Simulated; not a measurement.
## Run report: C₄H₁₂Si, geometry relaxation (part 2 of 2)

Continued. System: C₄H₁₂Si. Method: RKS PBE0-D4/def2-TZVP. The geometry is a transition state displaced along its imaginary mode. The reaction was set up to form Si1–C6 and C2–C7 and to break Si1–C2 (atoms counted from 1 in the order of the input); sticks are drawn by distance alone.

Geometry of the input (Å):
```
Si -0.1978  -0.7442  1.1559
C  0.6938  0.8328  1.3781
H  1.1425  -1.5860  1.2430
H  -0.8614  -1.6764  2.2338
H  -1.6038  -0.0344  0.9172
C  -0.2961  -1.3499  -0.8782
C  0.3131  -0.2051  -1.1291
C  -0.3902  1.0616  -1.4661
H  0.7018  0.9522  2.4720
H  0.1779  1.6970  0.8920
H  1.7374  0.8142  0.9823
H  -1.3565  -1.4208  -1.1243
H  0.2866  -2.2793  -0.9145
H  1.4372  -0.1033  -0.9493
H  0.1877  1.9807  -1.3568
H  -0.6275  0.9111  -2.5282
H  -1.3449  1.1495  -0.9278
```

Output, continued
```
Atom 7 at    -0.641906     0.969772    -1.827212 Å, force     0.000054     0.001064     0.001591 eV/Å
Atom 8 at     1.682199     0.456722     2.562653 Å, force     0.000358     0.000197     0.000097 eV/Å
Atom 9 at     0.548807     1.699716     2.018319 Å, force    -0.000467     0.000793     0.000882 eV/Å
Atom 10 at     1.304364     0.611284     0.839939 Å, force    -0.000497     0.000356     0.002924 eV/Å
Atom 11 at    -0.786614    -1.744229    -1.326207 Å, force     0.000025    -0.000921    -0.001258 eV/Å
Atom 12 at     1.016125    -2.084955    -1.561359 Å, force     0.000196     0.000637     0.000505 eV/Å
Atom 13 at     1.424161     0.248268    -2.041607 Å, force     0.000763    -0.000009    -0.001377 eV/Å
Atom 14 at    -0.422970     1.751301    -1.091986 Å, force    -0.000421    -0.001122    -0.000960 eV/Å
Atom 15 at    -0.692359     1.464018    -2.802455 Å, force    -0.000539    -0.000319     0.000188 eV/Å
Atom 16 at    -1.624717     0.553890    -1.599270 Å, force     0.000296     0.000249    -0.000346 eV/Å
Dipole moment:     0.114809     0.171312    -0.079688 e Å
```

Trajectory as extended XYZ (Å, eV, eV/Å), 6 of the 29 frames kept, from step=1 to step=29
```
17
Properties=species:S:1:pos:R:3:forces:R:3 step=1 energy=-12211.49502
Si   -0.1978   -0.7442    1.1559   -1.0460  -1.7899   1.6417
C     0.6938    0.8328    1.3781    0.9295   1.8961  -0.3080
H     1.1425   -1.5860    1.2430   -0.5982   0.1053  -0.5591
H    -0.8614   -1.6764    2.2338    0.3961   0.6390  -0.2279
H    -1.6038   -0.0344    0.9172    0.4725  -0.4558  -0.5042
C    -0.2961   -1.3499   -0.8782   -0.8658  -2.4128  -1.0266
C     0.3131   -0.2051   -1.1291    2.8348   3.0556   0.4321
C    -0.3902    1.0616   -1.4661   -0.1262  -0.5854  -0.7244
H     0.7018    0.9522    2.4720    0.1978   0.3158  -0.2058
H     0.1779    1.6970    0.8920    0.3076  -0.5595   0.7806
H     1.7374    0.8142    0.9823   -0.6482  -0.0370   0.6640
H    -1.3565   -1.4208   -1.1243    0.1040  -0.1376   0.2540
H     0.2866   -2.2793   -0.9145   -0.3657   0.3463   0.3435
H     1.4372   -0.1033   -0.9493   -1.5741  -0.4403  -0.5970
H     0.1877    1.9807   -1.3568    0.1177  -0.2629   0.0376
H    -0.6275    0.9111   -2.5282   -0.2368   0.4771  -0.0374
H    -1.3449    1.1495   -0.9278    0.1014  -0.1541   0.0370
17
Properties=species:S:1:pos:R:3:forces:R:3 step=7 energy=-12213.82392
Si   -0.2290   -0.7550    1.7761   -0.0017   0.0477   0.1168
C     0.6961    0.8882    1.7727   -0.0020  -0.0521   0.0594
H     0.6442   -1.8568    1.2952   -0.0708  -0.0113   0.0103
H    -0.6449   -1.1243    3.1572    0.0304   0.0655   0.0998
H    -1.4850   -0.6671    0.9872    0.0239  -0.0522   0.0168
C    -0.2404   -1.3847   -1.4274    0.0643   0.1629   0.0532
C     0.3505   -0.2006   -1.5561   -0.2786  -0.1975   0.0058
C    -0.3950    1.0848   -1.7490   -0.0631  -0.0534   0.0057
H     0.8751    1.2160    2.7997    0.0144   0.0036  -0.0370
H     0.1264    1.6678    1.2661   -0.0442   0.0057   0.0016
H     1.6630    0.8049    1.2735   -0.0136  -0.0326  -0.0044
H    -1.3234   -1.4788   -1.4290    0.0566   0.0019  -0.0701
H     0.3220   -2.2942   -1.2516    0.0364   0.0291  -0.1203
H     1.4328   -0.1539   -1.5004    0.0925   0.0439  -0.0923
H     0.2078    1.9468   -1.4510   -0.0770  -0.0356  -0.0261
H    -0.6765    1.2191   -2.8011    0.0826   0.0580   0.0924
H    -1.3237    1.0878   -1.1622    0.1498   0.0166  -0.1115
17
Properties=species:S:1:pos:R:3:forces:R:3 step=12 energy=-12213.99096
Si   -0.3290   -0.7181    2.0800   -0.0478   0.0429  -0.0725
C     0.6540    0.8468    1.7531    0.0259   0.0159  -0.0185
H     0.4988   -1.9340    1.8485   -0.0132   0.0333   0.0148
H    -0.7976   -0.7409    3.4960    0.0095   0.0081  -0.0333
H    -1.5351   -0.7913    1.2051    0.0709  -0.0008   0.0539
C    -0.1155   -1.4029   -1.6070   -0.0346  -0.0393   0.0277
C     0.3889   -0.1939   -1.8052    0.0035   0.1310  -0.0005
C    -0.3829    1.0825   -1.7495    0.0287   0.0096  -0.0749
H     1.3244    1.0552    2.5917   -0.0042  -0.0115  -0.0544
H    -0.0112    1.7073    1.6308    0.0328  -0.0642   0.0487
H     1.2565    0.7536    0.8440   -0.0715  -0.0305   0.1034
H    -1.1719   -1.5496   -1.4008    0.0404   0.0008   0.0437
H     0.5094   -2.2879   -1.6393   -0.0276  -0.0060  -0.0549
H     1.4501   -0.1044   -2.0321    0.0087   0.0177   0.0392
H     0.0627    1.7844   -1.0333   -0.0371  -0.0746  -0.0957
H    -0.3813    1.5832   -2.7259    0.0086  -0.0204   0.0819
H    -1.4204    0.9099   -1.4562    0.0068  -0.0120  -0.0084
17
Properties=species:S:1:pos:R:3:forces:R:3 step=18 energy=-12214.01534
Si   -0.4545   -0.6658    2.1118    0.0152  -0.0084  -0.0421
C     0.7487    0.7427    1.8369   -0.0039   0.0559   0.0706
H     0.1765   -1.9792    1.7928   -0.0348   0.0657   0.0138
H    -0.8942   -0.7004    3.5349   -0.0039  -0.0008  -0.0074
H    -1.6709   -0.5071    1.2624    0.0614  -0.0026   0.0402
C     0.0775   -1.3514   -1.5139    0.0278   0.0558   0.0028
C     0.4259   -0.1158   -1.8526   -0.0452  -0.0267  -0.0025
C    -0.5005    1.0531   -1.9014    0.0258  -0.0317   0.0094
H     1.6185    0.6474    2.4964   -0.0964   0.0037  -0.0689
H     0.2721    1.7090    2.0390    0.0586  -0.1195  -0.0250
H     1.0982    0.7359    0.8024    0.0055   0.0111   0.0214
H    -0.9445   -1.5947   -1.2366    0.0300   0.0066  -0.0170
H     0.7980   -2.1627   -1.4955   -0.0291   0.0477  -0.0099
H     1.4632    0.0811   -2.1225   -0.0307  -0.0095   0.0101
H    -0.1558    1.8580   -1.2420   -0.0158  -0.0368  -0.0169
H    -0.5454    1.4768   -2.9105    0.0077  -0.0172   0.0209
H    -1.5128    0.7730   -1.6016    0.0277   0.0066   0.0005
17
Properties=species:S:1:pos:R:3:forces:R:3 step=23 energy=-12214.02082
Si   -0.5162   -0.5614    2.0491    0.0161   0.0205   0.0083
C     0.8479    0.7042    1.8572   -0.0070  -0.0313  -0.0206
H    -0.0210   -1.9318    1.7531   -0.0014  -0.0062  -0.0039
H    -1.0324   -0.5518    3.4465   -0.0048   0.0003  -0.0025
H    -1.6569   -0.2632    1.1415    0.0015  -0.0024  -0.0013
C     0.1790   -1.3715   -1.5495    0.0087  -0.0034   0.0092
C     0.4185   -0.1004   -1.8404   -0.0039  -0.0005  -0.0047
C    -0.6011    0.9852   -1.8382    0.0030   0.0003   0.0074
H     1.6641    0.4972    2.5524    0.0050   0.0029   0.0062
H     0.4757    1.7103    2.0598   -0.0048   0.0175   0.0057
H     1.2485    0.6796    0.8418   -0.0028  -0.0033   0.0048
H    -0.8153   -1.7127   -1.2785   -0.0039  -0.0015  -0.0067
H     0.9661   -2.1161   -1.5702   -0.0010  -0.0023   0.0039
H     1.4332    0.1923   -2.1055    0.0008   0.0045  -0.0028
H    -0.3262    1.7815   -1.1389    0.0015   0.0040   0.0031
H    -0.6788    1.4506   -2.8257   -0.0048   0.0011   0.0002
H    -1.5851    0.6081   -1.5546   -0.0021   0.0001  -0.0064
17
Properties=species:S:1:pos:R:3:forces:R:3 step=29 energy=-12214.02146
Si   -0.5261   -0.5338    2.0405    0.0020   0.0025   0.0000
C     0.8869    0.6754    1.8466   -0.0017  -0.0036  -0.0040
H    -0.0781   -1.9280    1.7802    0.0001  -0.0001  -0.0006
H    -1.0671   -0.4764    3.4273   -0.0004  -0.0001   0.0002
H    -1.6392   -0.2139    1.1067    0.0009   0.0002   0.0002
C     0.2050   -1.3663   -1.5555   -0.0019  -0.0005   0.0016
C     0.4115   -0.0828   -1.8167    0.0013   0.0007   0.0003
C    -0.6419    0.9698   -1.8272    0.0001   0.0011   0.0016
H     1.6822    0.4567    2.5627    0.0004   0.0002   0.0001
H     0.5488    1.6997    2.0183   -0.0005   0.0008   0.0009
H     1.3044    0.6113    0.8399   -0.0005   0.0004   0.0029
H    -0.7866   -1.7442   -1.3262    0.0000  -0.0009  -0.0013
H     1.0161   -2.0850   -1.5614    0.0002   0.0006   0.0005
H     1.4242    0.2483   -2.0416    0.0008   0.0000  -0.0014
H    -0.4230    1.7513   -1.0920   -0.0004  -0.0011  -0.0010
H    -0.6924    1.4640   -2.8025   -0.0005  -0.0003   0.0002
H    -1.6247    0.5539   -1.5993    0.0003   0.0002  -0.0003
```

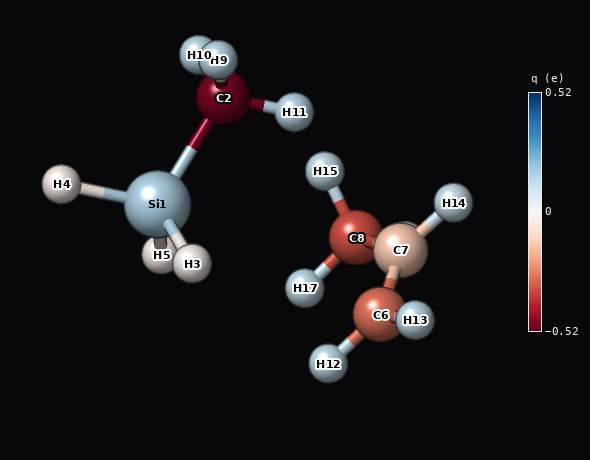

Figure 1. Mulliken charges, as the colour of each atom (ball-and-stick view, seen at a tilt; atoms are numbered from 1 in the order of the input). By element: Si +0.16, C −0.49 to −0.14 and H −0.04 to +0.14 e.

Results in brief

| quantity | value |
| --- | --- |
| outcome | converged |
| total energy | −12214.0215 eV |
| mean-field energy | −12213.7538 eV |
| dispersion energy | −0.2677 eV |
| SCF solution under orbital rotations | stable |
| largest force (length of the vector) at the end | 0.006 eV/Å |
| dipole moment | 1.06 D |
| hardware | 8 threads of Arm Neoverse V1, 23 GiB of memory available, shared host |
| wall time | 74 s (CPU time 8.9 min) |
| peak memory | 0.74 GiB |
